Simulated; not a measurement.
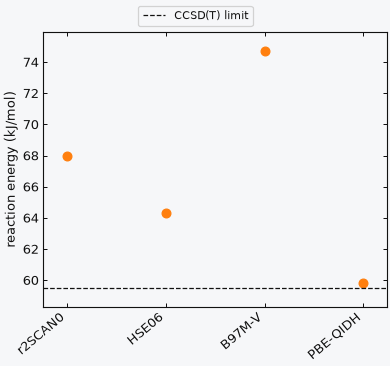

Electronic reaction energy of C₂H₆B₂ (BB1CC1) + C₂H₇FOSi (CO[SiH](C)F) → CH₆BFOSi (B[SiH](F)OC) + C₃H₇B (CB1CC1) (SMILES in brackets) at several levels (functionals in def2-TZVPP unless a basis is named), isolated molecules at PBE0-D4 triple-zeta geometries, minima by their frequencies, no zero-point or thermal terms. The line is frozen-core CCSD(T) at the basis limit (MP2 extrapolated from triple and quadruple zeta, plus CCSD(T) less MP2 in a smaller set). PBE-QIDH holds a correlation term that converges slowly with the basis, so part of the distance to the limit is basis error. No dispersion term is added to r2SCAN0, HSE06 and PBE-QIDH.

What range do the values span, the line included?

Answer. From 59.5 kJ/mol (CCSD(T) limit) to 74.7 kJ/mol (B97M-V).

Give the values.

Answer.
```csv
level,kJ/mol,less CCSD(T) limit
r2SCAN0,68.0,8.5
HSE06,64.3,4.8
B97M-V,74.7,15.2
PBE-QIDH,59.8,0.3
CCSD(T) limit,59.5,0.0
```

Note: one conformer of each flexible molecule.
